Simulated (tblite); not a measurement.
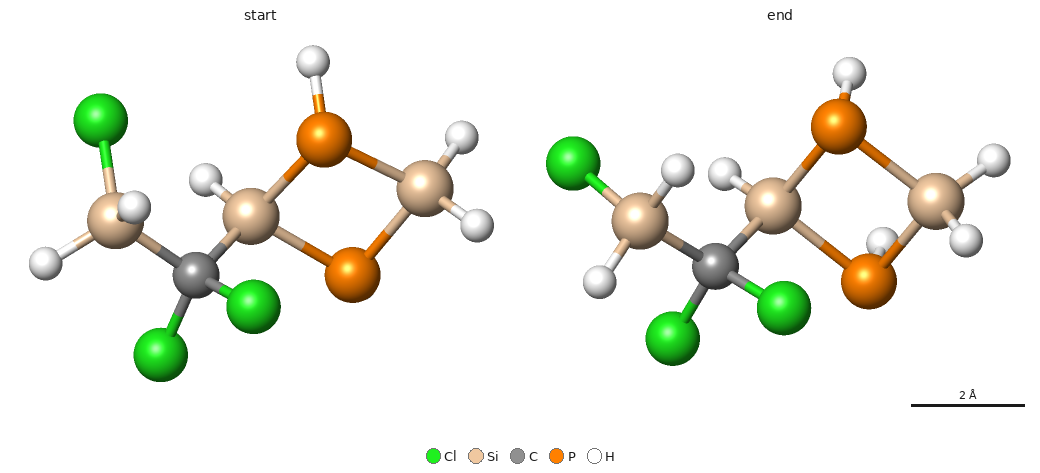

The structure of CH7Cl3P2Si3 before (left) and after (right) a relaxation, at one scale.

A ball-and-stick model, seen at a tilt.

The calculation used tblite, GFN2-xTB geometry optimisation, gas phase. 

> Summarise the run.

The atom that moves furthest after the best rigid fit is a Cl atom (1.14 Å). By element the largest moves are Cl 1.14 Å, H 1.10 Å, Si 0.39 Å, P 0.25 Å, C 0.24 Å. Some distances before and after: Cl–Si 3.298 → 3.803 Å, Cl–Si 2.081 → 1.998 Å, P–Si 2.204 → 2.275 Å, H–P 1.450 → 1.382 Å. Among the angles between lasting bonds that change: Si–P–H 116.1° → 94.6°, Si–P–H 111.6° → 94.5°, Si–P–H 112.1° → 95.4°. Among other motions, torsion angles change about C–Si by about 40°, P–Si by about 20°, P–Si by about 20°. The energy falls by 0.968 eV in 140 geometry steps.

Time and hardware: the GFN2-xTB geometry optimisation behind this (16 atoms in its input) took 4.5 s of wall time on one thread of Arm Neoverse N1, with a peak memory of 0.18 GiB. The host was shared with other jobs, which can slow a run.
